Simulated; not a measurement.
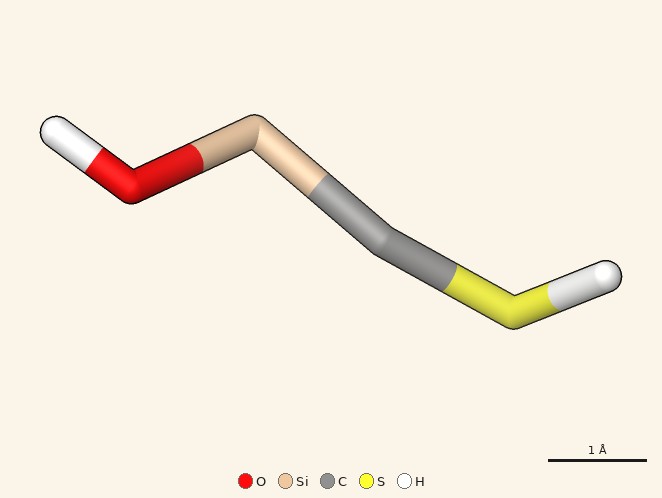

Rendered structure (stick style). Every bond is drawn as one stick, whatever its order.

What is the molecular formula?

CH2OSSi, 6 atoms: 1 carbon, 2 hydrogen, 1 oxygen, 1 sulfur and 1 silicon.

How many bonds of each kind are drawn?

1 O–Si, 1 C–Si, 1 O–H, 1 C–S, 1 S–H. Sticks follow a distance rule.

How many sets of symmetry-equivalent atoms are there?

6: 1 O, 1 Si, 1 C, 1 S, 1 H, 1 H.

Give the symmetry (Schoenflies symbol).

C1.

The parts below concern this one geometry. Atoms keep their numbers from picture to picture. Computed geometry: PBE0-D4/def2-TZVP optimisation. No frequency run is at hand to confirm it as a minimum.

**Shape**

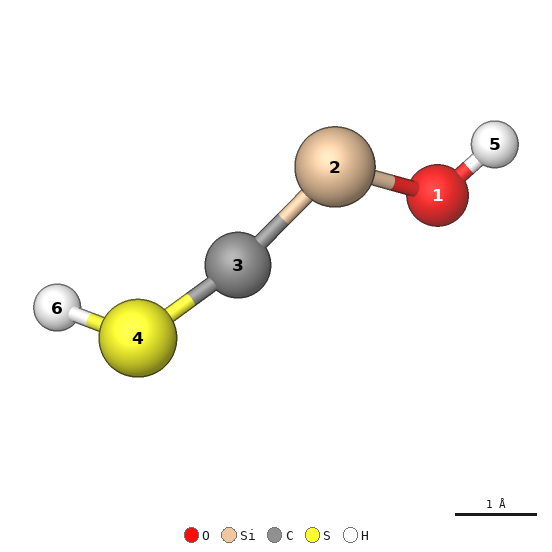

Numbered structure. No frequency run is at hand to confirm it as a minimum.

What are the angles Si2–O1–H5, O1–Si2–C3, Si2–C3–S4, C3–S4–H6?

```
    angle  degrees
Si2–O1–H5    112.7
O1–Si2–C3    106.4
Si2–C3–S4    154.8
 C3–S4–H6    105.3
```

**Dipole moment**

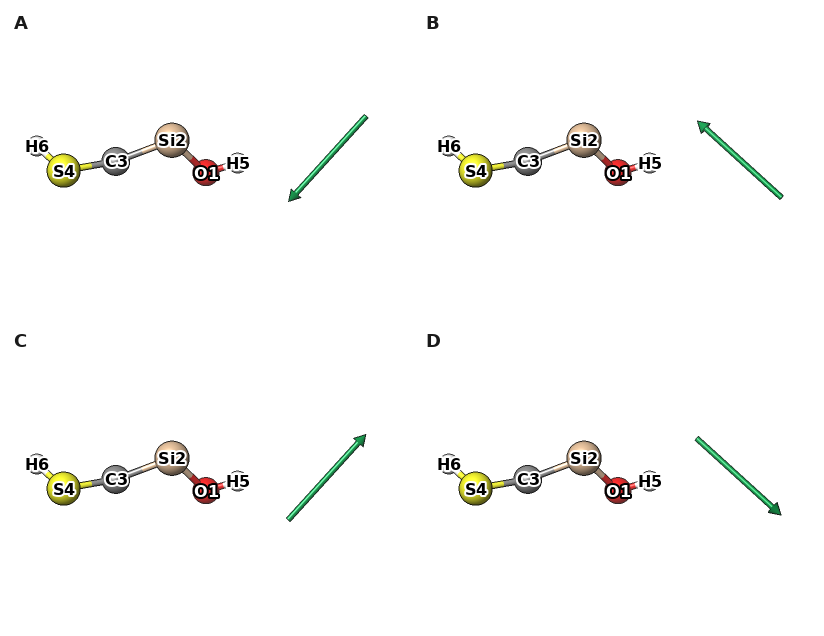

The same molecule four times, each with an arrow. No frequency run is at hand to confirm it as a minimum. Method: RKS PBE0-D4/def2-TZVP.

Which arrow points along the dipole moment, from the negative to the positive end?

B. The dipole moment is 0.65 D; it points from the side of H5 to the side of H6 (the outermost atoms at the two ends).

**Electronic properties**

No frequency run is at hand to confirm it as a minimum. Level of theory: RKS PBE0-D4/def2-TZVPP.

Predict the main results.

- HOMO energy (Kohn–Sham orbital): −6.38 eV
- LUMO energy (Kohn–Sham orbital): −2.79 eV
- HOMO–LUMO gap: 3.58 eV

**Charges**

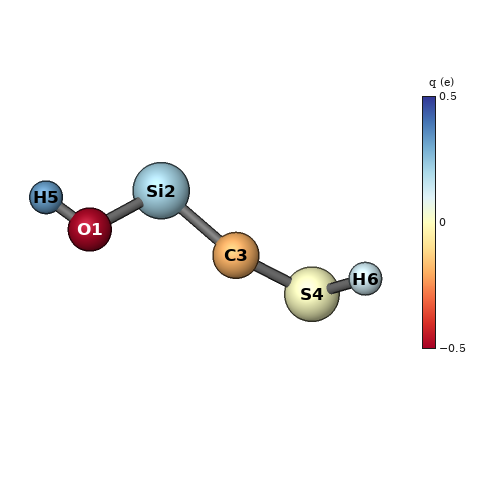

Atoms are coloured by their Mulliken charges. No frequency run is at hand to confirm it as a minimum. Properties computed with RKS PBE0-D4/def2-TZVP.

Which atom carries the highest charge (most positive or least negative)?

H5 (0.32 e).

And the lowest?

O1 (−0.48 e).

List the Mulliken charges.

```tsv
atom	value (e)
O1	−0.48
Si2	0.20
C3	−0.18
S4	0.01
H5	0.32
H6	0.13
```

Mulliken values depend strongly on the basis set and can even reverse the polarity of a bond.

Wall times with 6 atoms in the input: PBE0-D4/def2-TZVPP, 2.5 s; PBE0-D4/def2-TZVP, 28 s. They ran on 2 threads of Arm Neoverse V2. Launch command: `dft run in.yaml --threads 2 --pin off --events-out ev --progress --plain --max-ram 4352MiB`. The times give a sense of scale, and aren't a controlled comparison. The hosts were shared with other jobs. The program was a development build.
